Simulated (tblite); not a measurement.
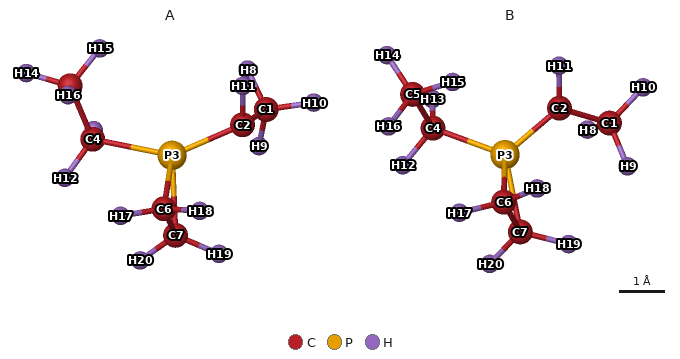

Two geometries of C$_{6}$H$_{13}$P, drawn at one scale. One is the start of a relaxation, the other its converged end. A ball-and-stick model, seen at a tilt.

Method: tblite, GFN2-xTB geometry optimisation, gas phase. 

### Which of the two is the end point?

Structure A is the relaxed one. The atom that moves furthest after the best rigid fit is H8 (1.44 Å). Largest moves by element: H 1.44 Å, C 0.77 Å, P 0.31 Å. Among the contacts that change: P3–C4 1.792 → 1.913 Å, C2–P3 1.630 → 1.738 Å, C7–H19 1.130 → 1.081 Å, C6–H17 1.117 → 1.082 Å. Among the angles between lasting bonds that change: C2–P3–C4 116.6° → 141.7°, C4–P3–C7 121.8° → 102.8°, C2–C1–H8 103.3° → 114.9°. Groups turn about C4–C5 by about 35°, P3–C4 by about 25°. The energy falls by 133.2 kJ/mol in 149 geometry steps. The run took 0.88 s on 1 thread of Arm Neoverse V2 (shared host).
